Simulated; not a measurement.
## Nudged elastic band, with input and output: BNH₃Cl

The run: nudged elastic band of BNH₃Cl. Method and program: RKS B3LYP-D4/def2-SVP.

It belongs to a series of runs on one base structure; here: band between the two ends. Figures and captions count atoms from 1; the log counts them from 0 in places.

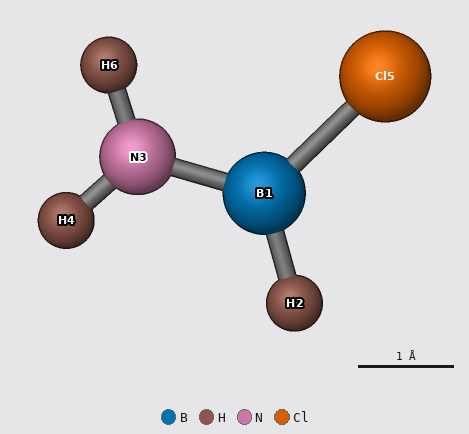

Figure 1. The structure as given in the input (ball-and-stick view, seen on its broad side; atoms are numbered from 1 in the order of the input).

Summary

| quantity | value |
| --- | --- |
| outcome | converged |
| highest image above the start | 3.454 eV |
| highest image above the end | 1.436 eV |
| hardware | 1 thread of Arm Neoverse V1, 24 GiB of memory available, shared host |
| wall time | 2.9 min |
| peak memory | 0.12 GiB |

Remarks

Whether the highest image is a saddle point, and of what order, was not checked.

The input
```yaml
crystal:
  periodic: [false, false, false]
  atoms:
    - { symbol: B, position_ang: [-0.570283, 0.173413, -0.205477] }
    - { symbol: H, position_ang: [-0.867819, 0.720452, -1.233954] }
    - { symbol: "N", position_ang: [0.7503, -0.137832, 0.087613] }
    - { symbol: H, position_ang: [1.5102, 0.080716, -0.545788] }
    - { symbol: Cl, position_ang: [-1.859197, -0.238306, 0.953297] }
    - { symbol: H, position_ang: [1.036898, -0.598443, 0.944409] }
basis:
  gaussian: { orbitals: def2-SVP }
hamiltonian:
  xc: b3lyp
  dispersion: d4
neb:
  order_check: false
  images: 7
  f_tol: 0.05
  max_iterations: 60
  final_atoms:
    - { symbol: B, position_ang: [-0.83126276, -0.42637145, 1.07162463] }
    - { symbol: H, position_ang: [0.89875293, 1.03012758, -2.30731987] }
    - { symbol: "N", position_ang: [0.38650514, -0.46006048, 0.8306934] }
    - { symbol: H, position_ang: [0.68318489, 0.7276448, -1.64178651] }
    - { symbol: Cl, position_ang: [-2.50548115, -0.37429257, 1.39181502] }
    - { symbol: H, position_ang: [1.36839994, -0.49704788, 0.65507334] }
  initial_path:
    images:
      - { positions_ang: [[-0.570283, 0.173413, -0.205477], [-0.867819, 0.720452, -1.233954], [0.7503, -0.137832, 0.087613], [1.5102, 0.080716, -0.545788], [-1.859197, -0.238306, 0.953297], [1.036898, -0.598443, 0.944409]] }
      - { positions_ang: [[-0.53692402, 0.13169452, -0.13190039], [-0.72712469, 0.70648832, -1.24324352], [0.77693432, -0.16542656, 0.13331391], [1.27117956, 0.15572081, -0.63032495], [-1.89711763, -0.20741386, 0.90431576], [1.11315145, -0.62106323, 0.96793919]] }
      - { positions_ang: [[-0.50356504, 0.08997604, -0.05832377], [-0.58643038, 0.69252463, -1.25253304], [0.80356865, -0.19302113, 0.17901482], [1.03215913, 0.23072562, -0.71486189], [-1.93503826, -0.17652172, 0.85533451], [1.18940491, -0.64368345, 0.99146938]] }
      - { positions_ang: [[-0.47020606, 0.04825756, 0.01525284], [-0.44573607, 0.67856095, -1.26182256], [0.83020297, -0.22061569, 0.22471572], [0.79313869, 0.30573044, -0.79939884], [-1.97295889, -0.14562957, 0.80635327], [1.26565836, -0.66630368, 1.01499957]] }
      - { positions_ang: [[-0.43684708, 0.00653908, 0.08882945], [-0.30504176, 0.66459726, -1.27111208], [0.8568373, -0.24821026, 0.27041663], [0.55411825, 0.38073525, -0.88393578], [-2.01087952, -0.11473743, 0.75737202], [1.34191181, -0.6889239, 1.03852976]] }
      - { positions_ang: [[-0.535451, -0.10168855, 0.33452825], [-0.00409309, 0.75597984, -1.53016403], [0.73925426, -0.30117281, 0.41048583], [0.58638491, 0.46746263, -1.07339846], [-2.13452992, -0.17962622, 0.91598277], [1.34853384, -0.6409549, 0.94266565]] }
      - { positions_ang: [[-0.63405492, -0.20991618, 0.58022704], [0.29685559, 0.84736242, -1.78921598], [0.62167122, -0.35413537, 0.55055502], [0.61865157, 0.55419002, -1.26286114], [-2.25818033, -0.244515, 1.07459352], [1.35515588, -0.59298589, 0.84680155]] }
      - { positions_ang: [[-0.73265884, -0.31814382, 0.82592583], [0.59780426, 0.938745, -2.04826792], [0.50408818, -0.40709792, 0.69062421], [0.65091823, 0.64091741, -1.45232383], [-2.38183074, -0.30940379, 1.23320427], [1.36177791, -0.54501688, 0.75093744]] }
      - { positions_ang: [[-0.83126276, -0.42637145, 1.07162463], [0.89875293, 1.03012758, -2.30731987], [0.38650514, -0.46006048, 0.8306934], [0.68318489, 0.7276448, -1.64178651], [-2.50548115, -0.37429257, 1.39181502], [1.36839994, -0.49704788, 0.65507334]] }
```

Launched with:
```bash
dft run input.yaml --threads 1 --pin off --max-ram 2048MiB --backend cpu --events-out ev --progress --plain --runs-dir out
```

Output
```
Engine: dft, aarch64-unknown-linux-gnu
Functional definition: B3LYP
  parameter a0 = 0.2
  parameter ax = 0.72
  parameter ac = 0.81
  exchange = (1 - a0 - ax)*slater_x + ax*b88_x + a0*exact_x
  correlation = (1 - ac)*vwn_rpa_c + ac*lyp_c
658 factors; integrals over basis functions are off by at most 3.7e-4 eV
mean field evaluation 1: about -14730.0173 eV, gradient 5.0e1 eV
mean field evaluation 2: about -14721.9354 eV, gradient 7.5e1 eV
mean field evaluation 4: about -14735.1527 eV, gradient 2.3e0 eV
mean field evaluation 8: about -14735.1682 eV, gradient 1.9e-2 eV
mean field -14735.16823165 eV, -541.5074446573 hartree, gradient 1.6e-5 eV, S^2 0.000000; 0 other end points of the search recorded, 0 dependent functions left out
the calculation of the forces begins
reference -14735.16843085 eV, -541.5074519779 hartree; 16, 16 occupied and 45, 45 virtual orbitals, 658 factors
657 factors; integrals over basis functions are off by at most 4.9e-4 eV
mean field evaluation 16: about -14695.8871 eV, gradient 1.2e2 eV
mean field -14733.16172672 eV, -541.4337069612 hartree, gradient 2.9e-5 eV, S^2 0.000000; 0 other end points of the search recorded, 0 dependent functions left out
[... from here on the field's lines of each further geometry are left out, up to the last ...]
NEB iter   1: max|band force component| = 1.573e1 eV/Å  barrier→ = 4.0726 eV  barrier← = 2.0554 eV  Δτ_max = 0.1984 Å  (215 SCF iters)
NEB iter   2: max|band force component| = 1.878e0 eV/Å  barrier→ = 3.6650 eV  barrier← = 1.6478 eV  Δτ_max = 0.2000 Å  (187 SCF iters)
NEB iter   3: max|band force component| = 2.021e0 eV/Å  barrier→ = 3.6866 eV  barrier← = 1.6694 eV  Δτ_max = 0.1027 Å  (185 SCF iters)
NEB iter   4: max|band force component| = 3.586e0 eV/Å  barrier→ = 3.6690 eV  barrier← = 1.6517 eV  Δτ_max = 0.0501 Å  (177 SCF iters)
NEB iter   5: max|band force component| = 1.099e0 eV/Å  barrier→ = 3.5435 eV  barrier← = 1.5263 eV  Δτ_max = 0.1002 Å  (171 SCF iters)
NEB iter   6: max|band force component| = 1.134e0 eV/Å  barrier→ = 3.4469 eV  barrier← = 1.4297 eV  Δτ_max = 0.0506 Å  (183 SCF iters)
NEB iter   7: max|band force component| = 5.953e-1 eV/Å  barrier→ = 3.3749 eV  barrier← = 1.3576 eV  Δτ_max = 0.0989 Å  (161 SCF iters)
NEB iter   8: max|band force component| = 6.607e-1 eV/Å  barrier→ = 3.2387 eV  barrier← = 1.2215 eV  Δτ_max = 0.0506 Å  (177 SCF iters)
NEB iter   9: max|band force component| = 1.350e0 eV/Å  barrier→ = 3.1547 eV  barrier← = 1.1375 eV  Δτ_max = 0.0250 Å  (170 SCF iters)
NEB iter  10: max|band force component| = 6.125e-1 eV/Å  barrier→ = 3.1300 eV  barrier← = 1.1128 eV  CI = image 3  Δτ_max = 0.0505 Å  (160 SCF iters)
NEB iter  11: max|band force component| = 6.647e-1 eV/Å  barrier→ = 3.2256 eV  barrier← = 1.2084 eV  CI = image 3  Δτ_max = 0.0503 Å  (162 SCF iters)
NEB iter  12: max|band force component| = 7.063e-1 eV/Å  barrier→ = 3.3087 eV  barrier← = 1.2914 eV  CI = image 3  Δτ_max = 0.0503 Å  (163 SCF iters)
NEB iter  13: max|band force component| = 5.580e-1 eV/Å  barrier→ = 3.3914 eV  barrier← = 1.3742 eV  CI = image 3  Δτ_max = 0.1013 Å  (163 SCF iters)
NEB iter  14: max|band force component| = 1.201e0 eV/Å  barrier→ = 3.5036 eV  barrier← = 1.4864 eV  CI = image 3  Δτ_max = 0.0499 Å  (175 SCF iters)
NEB iter  15: max|band force component| = 3.449e-1 eV/Å  barrier→ = 3.4636 eV  barrier← = 1.4464 eV  CI = image 3  Δτ_max = 0.0438 Å  (166 SCF iters)
NEB iter  16: max|band force component| = 2.111e-1 eV/Å  barrier→ = 3.4570 eV  barrier← = 1.4398 eV  CI = image 3  Δτ_max = 0.0140 Å  (152 SCF iters)
NEB iter  17: max|band force component| = 1.811e-1 eV/Å  barrier→ = 3.4540 eV  barrier← = 1.4368 eV  CI = image 3  Δτ_max = 0.0187 Å  (144 SCF iters)
the calculation of the forces begins
reference -14733.15354097 eV, -541.4334061403 hartree; 16, 16 occupied and 45, 45 virtual orbitals, 656 factors
659 factors; integrals over basis functions are off by at most 1.1e-3 eV
mean field evaluation 896: about -14731.6157 eV, gradient 6.0e0 eV
mean field -14731.71017441 eV, -541.3803633979 hartree, gradient 4.3e-5 eV, S^2 0.000000; 1 other end points of the search recorded, 0 dependent functions left out
the calculation of the forces begins
reference -14731.71037182 eV, -541.3803706524 hartree; 16, 16 occupied and 45, 45 virtual orbitals, 659 factors
NEB iter  18: max|band force component| = 4.961e-2 eV/Å  barrier→ = 3.4535 eV  barrier← = 1.4363 eV  CI = image 3  Δτ_max = 0.0000 Å  (324 SCF iters)
```

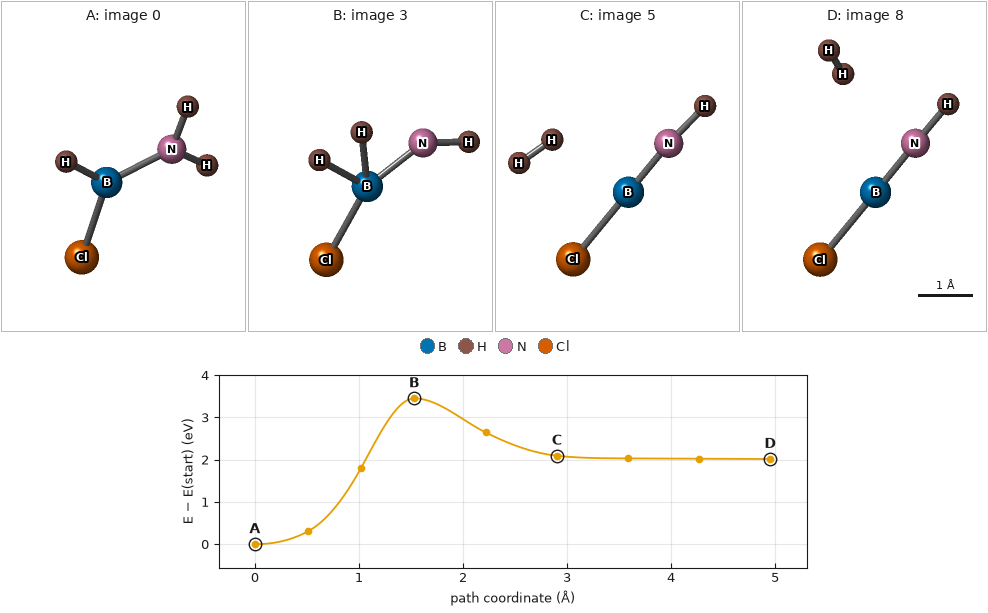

Figure 2. Images of the last band (counted from 0; ball-and-stick, seen at a tilt) above the energy along the path; the line is a cubic interpolation that uses the forces. The highest image is number 3, 3.454 eV above the start and 1.436 eV above the end (the climbing image); the end lies 2.017 eV above the start. The path is 4.96 Å long. The band converged in 18 iterations.

```
Total energy: -14731.85088640 eV, -541.3855344679 hartree
Atom 0 at    -0.368875     0.005856     0.096032 Å, force     0.009817    -0.011849     0.019265 eV/Å
Atom 1 at    -0.398741     0.647055    -1.191594 Å, force     0.003155     0.008198    -0.014285 eV/Å
Atom 2 at     0.918309    -0.254583     0.290315 Å, force    -0.026856     0.002927     0.003331 eV/Å
Atom 3 at     0.483365     0.398033    -0.946316 Å, force     0.007988     0.005733    -0.017170 eV/Å
Atom 4 at    -2.020350    -0.085818     0.685108 Å, force    -0.009844    -0.000634     0.004039 eV/Å
Atom 5 at     1.386392    -0.710543     1.066555 Å, force     0.015739    -0.004375     0.004819 eV/Å
Dipole moment:     0.070995     0.033024    -0.099242 e Å
this run last wrote the band of iteration 18 to [file]
```

The last band as extended XYZ (Å, eV, eV/Å)
```
6
Properties=species:S:1:pos:R:3:forces:R:3 image=0 energy=-14735.30424
B    -0.5703    0.1734   -0.2055   -0.0104   0.0033  -0.0018
H    -0.8678    0.7205   -1.2340    0.0033  -0.0025   0.0037
N     0.7503   -0.1378    0.0876    0.0009   0.0013  -0.0032
H     1.5102    0.0807   -0.5458   -0.0023  -0.0009   0.0016
Cl   -1.8592   -0.2383    0.9533    0.0085   0.0001  -0.0034
H     1.0369   -0.5984    0.9444    0.0000  -0.0014   0.0032
6
Properties=species:S:1:pos:R:3:forces:R:3 image=1 energy=-14734.99757
B    -0.5714    0.1262   -0.1034   -0.2168   0.1458  -0.2519
H    -0.6697    0.6681   -1.1731   -0.4871   0.0983  -0.0718
N     0.7532   -0.1730    0.1670   -0.2232   0.0797  -0.1291
H     1.2381    0.1615   -0.6541    1.1066  -0.2767   0.2988
Cl   -2.0269   -0.1672    0.8457    0.0789  -0.1520   0.3024
H     1.2767   -0.6155    0.9179   -0.2583   0.1049  -0.1484
6
Properties=species:S:1:pos:R:3:forces:R:3 image=2 energy=-14733.48966
B    -0.4948    0.0755   -0.0132   -1.1287   0.6423  -0.9993
H    -0.5010    0.6354   -1.1450   -0.9926  -0.0825   0.4469
N     0.8284   -0.2035    0.2138   -0.8428   0.4453  -0.7022
H     0.8417    0.2622   -0.7651    3.2330  -1.2209   1.6382
Cl   -2.0519   -0.1158    0.7478   -0.2479  -0.2868   0.6552
H     1.3777   -0.6538    0.9619   -0.0210   0.5026  -1.0388
6
Properties=species:S:1:pos:R:3:forces:R:3 image=3 energy=-14731.85069
B    -0.3689    0.0059    0.0960    0.0098  -0.0118   0.0193
H    -0.3987    0.6471   -1.1916    0.0032   0.0082  -0.0143
N     0.9183   -0.2546    0.2903   -0.0269   0.0029   0.0033
H     0.4834    0.3980   -0.9463    0.0080   0.0057  -0.0172
Cl   -2.0204   -0.0858    0.6851   -0.0098  -0.0006   0.0040
H     1.3864   -0.7105    1.0666    0.0157  -0.0044   0.0048
6
Properties=species:S:1:pos:R:3:forces:R:3 image=4 energy=-14732.65836
B    -0.3536   -0.1666    0.4325    0.0029  -0.3401   0.6715
H    -0.3717    0.7737   -1.4520    0.0228   0.2348  -0.4887
N     0.8866   -0.3684    0.5179   -0.0122  -0.2031   0.4072
H     0.3239    0.5550   -1.2118   -0.2827   0.2915  -0.5023
Cl   -2.0481   -0.0253    0.5786   -0.0929   0.1066  -0.1817
H     1.5629   -0.7683    1.1350    0.3621  -0.0896   0.0940
6
Properties=species:S:1:pos:R:3:forces:R:3 image=5 energy=-14733.20984
B    -0.4539   -0.2978    0.7166   -0.0371  -0.0572   0.1294
H    -0.2568    0.9139   -1.7656    0.0235   0.0624  -0.1337
N     0.7572   -0.5249    0.8675   -0.0490  -0.0812   0.1535
H     0.3730    0.6598   -1.4242   -0.0009   0.0512  -0.1002
Cl   -2.1164    0.0154    0.5105   -0.0194   0.0041   0.0000
H     1.6971   -0.7663    1.0953    0.0829   0.0207  -0.0489
6
Properties=species:S:1:pos:R:3:forces:R:3 image=6 energy=-14733.27248
B    -0.5719   -0.3747    0.8975    0.0008  -0.0002   0.0043
H     0.0774    1.0630   -2.1526    0.0059   0.0032  -0.0079
N     0.6472   -0.5821    1.0028   -0.0025  -0.0023   0.0026
H     0.4667    0.7322   -1.5885    0.0005   0.0019  -0.0038
Cl   -2.2438   -0.0817    0.7380   -0.0042  -0.0033   0.0061
H     1.6245   -0.7567    1.1028   -0.0004   0.0008  -0.0012
6
Properties=species:S:1:pos:R:3:forces:R:3 image=7 energy=-14733.28135
B    -0.7120   -0.3987    0.9853   -0.0024  -0.0006   0.0018
H     0.5160    1.0609   -2.2695    0.0075   0.0002  -0.0023
N     0.5214   -0.5256    0.9259   -0.0020   0.0012  -0.0018
H     0.5679    0.7179   -1.5916    0.0012   0.0000  -0.0002
Cl   -2.4057   -0.2166    1.0510   -0.0028  -0.0032   0.0071
H     1.5125   -0.6379    0.8989   -0.0016   0.0025  -0.0046
6
Properties=species:S:1:pos:R:3:forces:R:3 image=8 energy=-14733.28702
B    -0.8313   -0.4264    1.0716    0.0230  -0.0017  -0.0016
H     0.8988    1.0301   -2.3073   -0.0043  -0.0099   0.0210
N     0.3865   -0.4601    0.8307   -0.0263   0.0050  -0.0050
H     0.6832    0.7276   -1.6418    0.0042   0.0096  -0.0204
Cl   -2.5055   -0.3743    1.3918    0.0159  -0.0011  -0.0019
H     1.3684   -0.4970    0.6551   -0.0125  -0.0020   0.0079
```
